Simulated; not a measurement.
```yaml
crystal:
  lattice:
    - [9.84400, 0.00000, 0.00000]
    - [4.92200, 8.52515, 0.00000]
    - [0.00000, 0.00000, 16.00000]
  atoms:
    - { symbol: C, position: [0.00000, 0.00000, 0.50000] }
    - { symbol: C, position: [0.00000, 0.25000, 0.50000] }
    - { symbol: C, position: [0.00000, 0.50000, 0.50000] }
    - { symbol: C, position: [0.00000, 0.75000, 0.50000] }
    - { symbol: C, position: [0.25000, 0.00000, 0.50000] }
    - { symbol: C, position: [0.25000, 0.25000, 0.50000] }
    - { symbol: C, position: [0.25000, 0.50000, 0.50000] }
    - { symbol: C, position: [0.25000, 0.75000, 0.50000] }
    - { symbol: C, position: [0.50000, 0.00000, 0.50000] }
    - { symbol: C, position: [0.50000, 0.25000, 0.50000] }
    - { symbol: C, position: [0.50000, 0.50000, 0.50000] }
    - { symbol: C, position: [0.50000, 0.75000, 0.50000] }
    - { symbol: C, position: [0.75000, 0.00000, 0.50000] }
    - { symbol: C, position: [0.75000, 0.25000, 0.50000] }
    - { symbol: C, position: [0.75000, 0.50000, 0.50000] }
    - { symbol: C, position: [0.75000, 0.75000, 0.50000] }
    - { symbol: C, position: [0.08333, 0.08333, 0.50000] }
    - { symbol: C, position: [0.08333, 0.33333, 0.50000] }
    - { symbol: C, position: [0.08333, 0.58333, 0.50000] }
    - { symbol: C, position: [0.08333, 0.83333, 0.50000] }
    - { symbol: C, position: [0.33333, 0.08333, 0.50000] }
    - { symbol: C, position: [0.33333, 0.33333, 0.50000] }
    - { symbol: C, position: [0.33333, 0.58333, 0.50000] }
    - { symbol: C, position: [0.33333, 0.83333, 0.50000] }
    - { symbol: C, position: [0.58333, 0.08333, 0.50000] }
    - { symbol: C, position: [0.58333, 0.33333, 0.50000] }
    - { symbol: C, position: [0.58333, 0.58333, 0.50000] }
    - { symbol: C, position: [0.58333, 0.83333, 0.50000] }
    - { symbol: C, position: [0.83333, 0.08333, 0.50000] }
    - { symbol: C, position: [0.83333, 0.33333, 0.50000] }
    - { symbol: C, position: [0.83333, 0.58333, 0.50000] }
    - { symbol: C, position: [0.83333, 0.83333, 0.50000] }
```

These are results of an electronic-structure code, DFT r2SCAN, scalar-relativistic, plane waves, PAW, not measurements.

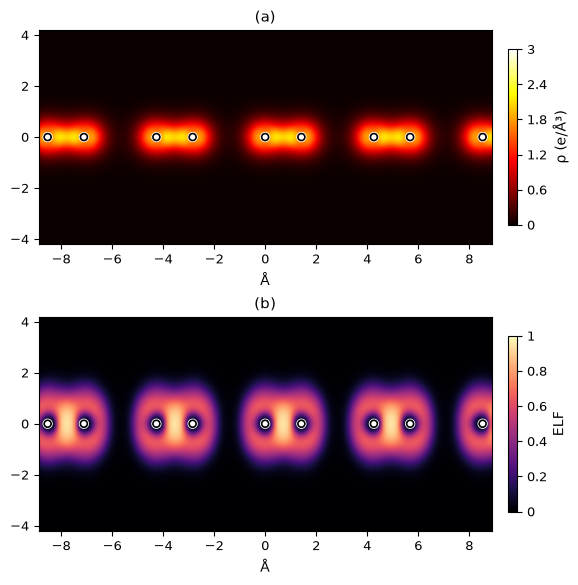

C. (a) valence electron density; (b) ELF on the (11̄0) plane of the calculation cell, a cut from vacuum to vacuum. Circles mark the nuclei in the plane (C).

The density is the valence pseudo-density of a PAW calculation; it isn't the true density close to the nuclei.

**What do the fields say about this system?**

- The section cuts through C sites.
- C–C (1.42 Å): the density is about 2.1 e/Å³ at the midpoint; the ELF peaks at about 0.95 between the atoms.
- The density dies away to nearly zero in the vacuum.

**Does the calculation make it a metal, or give it a gap?**

It is gapless in this calculation (a metal or semimetal).

Time and hardware: the r2SCAN single point behind this (32 atoms in its input) took 60 s on 8 threads of Intel Xeon 6975P-C (Granite Rapids), with a peak memory of 7.9 GiB. The command was `dft run input.yaml --threads 8 --pin off --max-ram 20480MiB --backend cpu --events-out ev --progress --plain --runs-dir out`. The host was shared, and the program was a development build.
